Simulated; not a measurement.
**Geometry relaxation of Ir**

System: Ir (P6/mmm, 3 atoms in the cell).
Method: DFT, PBE, all-electron LAPW, scalar-relativistic.

The run did not end well. It belongs to a series of runs on one base structure; here: omega relaxed under pressure, LAPW. Figures and captions count atoms from 1; the log counts them from 0 in places.

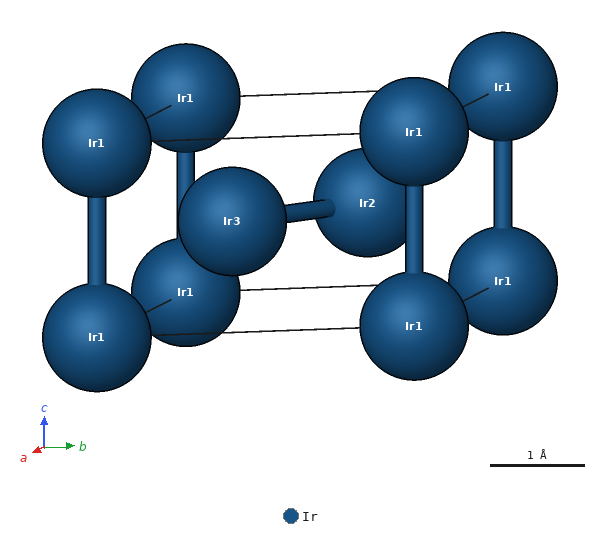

**Figure 1.** The structure as given in the input (ball-and-stick view of the cell of the calculation, seen slightly off an axis; atoms are numbered from 1 in the order of the input). An atom can appear more than once, as a periodic image.

Input
```yaml
crystal:
  lattice:
    - [3.4976912566, 0.0, 0.0]
    - [-1.7488456283, 3.0290894828, 0.0]
    - [0.0, 0.0, 2.0963994015]
  atoms:
    - { symbol: Ir, position: [0.0, 0.0, 0.0] }
    - { symbol: Ir, position: [0.3333333333, 0.6666666667, 0.5] }
    - { symbol: Ir, position: [0.6666666667, 0.3333333333, 0.5] }
kpoints:
  mp_grid: { grid: [11, 11, 14] }
scf:
  occupations: { method: fermi_dirac, width: 0.08 }
hamiltonian:
  xc: pbe
  pseudopotentials: { kind: all_electron, lapw: { basis_error: 0.0005 } }
output:
  forces: true
  stress: true
  eigenvalues: true
relax:
  f_tol: 0.005
  max_steps: 12
  cell: { p_target: 1200.0, stress_tol: 0.6 }
```

Launched with:
```bash
dft run input.yaml --threads 1 --pin off --max-ram 3584MiB --backend cpu --events-out ev --progress --plain --runs-dir out
```

Log
```
The last accepted step is kept in [file] (removed where the run ends without a failure and the disk answers)
LAPW: plane waves up to 13.568 Å⁻¹, error target 5.0e-4 eV per atom; small_component_spin mean_spin; Ir in spheres of 0.979 Å, 49 of its electrons in bands, Dirac shells [] (how accurate: hamiltonian.pseudopotentials.lapw.basis_error, Limitations)
Engine: dft, aarch64-unknown-linux-gnu
Pseudopotentials: kind: all_electron
Pseudopotential: Ir, LAPW, valence charge 49, lapw/all_electron/scalar/gaussian/Ir, Koelling and Harmon's equation, gaussian nucleus
Functional definition: PBE
  parameter kappa = 0.804
  parameter beta = 0.06672455060314922
  exchange = pbe_x(kappa = kappa, mu = beta*pi^2/3)
  correlation = pbe_c(beta = beta)
Crystal: 3 atoms, lattice volume = 22.211 Å³
Basis set: ecut = 701.4021449808092 eV, 939 PW (Γ), exchange–correlation at level 2
Bands: 89, of which v1, the nominal top of the filled ones, is band 74 counted from 1 (73 counted from 0)
Symmetry: 24 space group operations
Space group: P6/mmm (ITA 191), of the structure as read, at distance tolerance 2.8e-5 Å
k-points: 128 of 1694
Non-local potential: Ir, projectors of the file, none
Initial density: superposition of atomic densities (chi_scale 0.1, normalization cell)
Initial wavefunctions: plane waves of lowest kinetic energy (no species holds an atomic orbital)
Functional: x = pbe(κ = 0.804, μ = 0.2195149727645171), c = pbe(β = 0.06672455060314922)
iter 1 solved again at ethr=5.38e-5 eV; its pass at ethr=1.00e-1 eV (dr2=7.91e-2 eV) is discarded
SCF iter   1: F=—  HF=-1455032.883117 eV  |F-HF|=—  |Δ(HF+E_count)|=         —  Δρ=2.57e-2  dr2=7.97e-2  ethr=5.38e-5  ⟨swp⟩=3.0  Hψ=73464  notcnv=0
preconditioner: auto → Kerker (q_TF=auto, 3.738 Å⁻¹)  [metal: Δε(μ)=0.031 eV  Ē_g=58.725 eV  σ=0.080 eV  W_gap=0.09  n_scr=26 (ndim 8)  ℏωp=73.5 eV  f_vac=0.000  D(μ)=1.81/eV (n_scr^D=26)]
SCF iter   2: F=—  HF=-1455032.852590 eV  |F-HF|=—  |Δ(HF+E_count)|=   3.05e-2  Δρ=1.53e-2  dr2=2.21e-2  ethr=5.38e-5  ⟨swp⟩=2.0  Hψ=32771  notcnv=0
SCF iter   3: F=—  HF=-1455032.849608 eV  |F-HF|=—  |Δ(HF+E_count)|=   2.98e-3  Δρ=9.22e-3  dr2=9.42e-3  ethr=1.50e-5  ⟨swp⟩=2.0  Hψ=32769  notcnv=0
iter 4 solved again at ethr=5.04e-7 eV; its pass at ethr=6.41e-6 eV (dr2=7.41e-4 eV) is discarded
SCF iter   4: F=—  HF=-1455032.848214 eV  |F-HF|=—  |Δ(HF+E_count)|=         —  Δρ=2.33e-3  dr2=7.40e-4  ethr=5.04e-7  ⟨swp⟩=2.0  Hψ=55940  notcnv=0
the basis was enlarged: its passes take 1.1 MiB over the memory plan, 1 of 1 planned eigensolver slots
SCF iter   5: F=—  HF=-1455032.848136 eV  |F-HF|=—  |Δ(HF+E_count)|=   7.86e-5  Δρ=9.57e-4  dr2=2.32e-4  ethr=5.03e-7  ⟨swp⟩=2.0  Hψ=32769  notcnv=0
SCF iter   6: F=—  HF=-1455032.847913 eV  |F-HF|=—  |Δ(HF+E_count)|=   2.23e-4  Δρ=3.76e-4  dr2=1.68e-5  ethr=1.58e-7  ⟨swp⟩=2.0  Hψ=32768  notcnv=0
SCF iter   7: F=—  HF=-1455032.847911 eV  |F-HF|=—  |Δ(HF+E_count)|=   1.94e-6  Δρ=1.62e-4  dr2=2.58e-6  ethr=1.14e-8  ⟨swp⟩=2.0  Hψ=32768  notcnv=0
SCF iter   8: F=—  HF=-1455032.847910 eV  |F-HF|=—  |Δ(HF+E_count)|=   1.27e-7  Δρ=4.69e-5  dr2=3.81e-7  ethr=1.75e-9  ⟨swp⟩=2.0  Hψ=32768  notcnv=0
SCF iter   9: F=-1455032.847910 eV  HF=-1455032.847910 eV  |F-HF|=1.54e-8  |Δ(HF+E_count)|=   2.40e-8  Δρ=1.02e-5  dr2=2.47e-8  ethr=2.59e-10  ⟨swp⟩=2.0  Hψ=32768  notcnv=0
SCF 1 converged in 9 iterations: F = -1455032.847910 eV  dr2 = 2.47e-8
relax step   1: F+E_penalty+E_count = -1455032.84791043 eV  Δ(F+E_penalty+E_count) = +0.000e0 eV  max|allowed force component| = 1.850e-16 eV/Å  Δτ_max = 0.0000 Å  P = +1194.390 GPa  Ω = 22.211 Å³  (9 SCF iters, accepted)
Crystal: 3 atoms, lattice volume = 22.103 Å³
Basis set: ecut = 703.6820232474329 eV, 939 PW (Γ), exchange–correlation at level 2
Initial density: handed on by an earlier stage of this run
Initial wavefunctions: those handed on with the density
iter 1 solved again at ethr=6.83e-9 eV; its pass at ethr=1.00e-1 eV (dr2=1.00e-5 eV) is discarded
SCF iter   1: F=—  HF=-1455032.036735 eV  |F-HF|=—  |Δ(HF+E_count)|=         —  Δρ=5.45e-4  dr2=2.96e-5  ethr=6.83e-9  ⟨swp⟩=5.0  Hψ=64417  notcnv=0
preconditioner: auto → Kerker (q_TF=auto, 3.741 Å⁻¹)  [metal: Δε(μ)=0.024 eV  Ē_g=58.906 eV  σ=0.080 eV  W_gap=0.07  n_scr=26 (ndim 8)  ℏωp=73.7 eV  f_vac=0.000  D(μ)=1.74/eV (n_scr^D=26)]
SCF iter   2: F=—  HF=-1455032.036715 eV  |F-HF|=—  |Δ(HF+E_count)|=   1.98e-5  Δρ=3.00e-4  dr2=1.04e-5  ethr=6.83e-9  ⟨swp⟩=2.0  Hψ=32768  notcnv=0
SCF iter   3: F=—  HF=-1455032.036711 eV  |F-HF|=—  |Δ(HF+E_count)|=   4.61e-6  Δρ=1.14e-4  dr2=1.89e-6  ethr=6.83e-9  ⟨swp⟩=2.0  Hψ=32768  notcnv=0
SCF iter   4: F=—  HF=-1455032.036711 eV  |F-HF|=—  |Δ(HF+E_count)|=   2.70e-7  Δρ=4.71e-5  dr2=3.44e-7  ethr=1.28e-9  ⟨swp⟩=2.0  Hψ=32768  notcnv=0
```

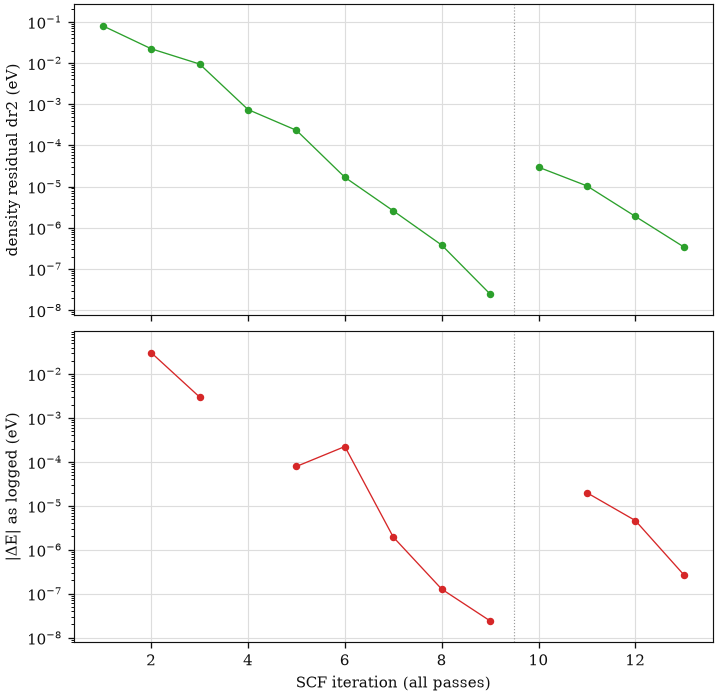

**Figure 2.** Convergence of the self-consistent field: density residual dr2 and size of the energy change against the SCF iteration. Dotted lines part the SCF passes that the log prints in full.

What the run reported

```tsv
quantity	value
outcome	stopped at the time limit
space group (tolerance 0.01 Å)	P6/mmm (191)
hardware	1 thread of Arm Neoverse N1, 24 GiB of memory available, shared host
wall time	13 min
peak memory	1.7 GiB
```

What went wrong

The run was cut off by its time limit, so the output is incomplete.
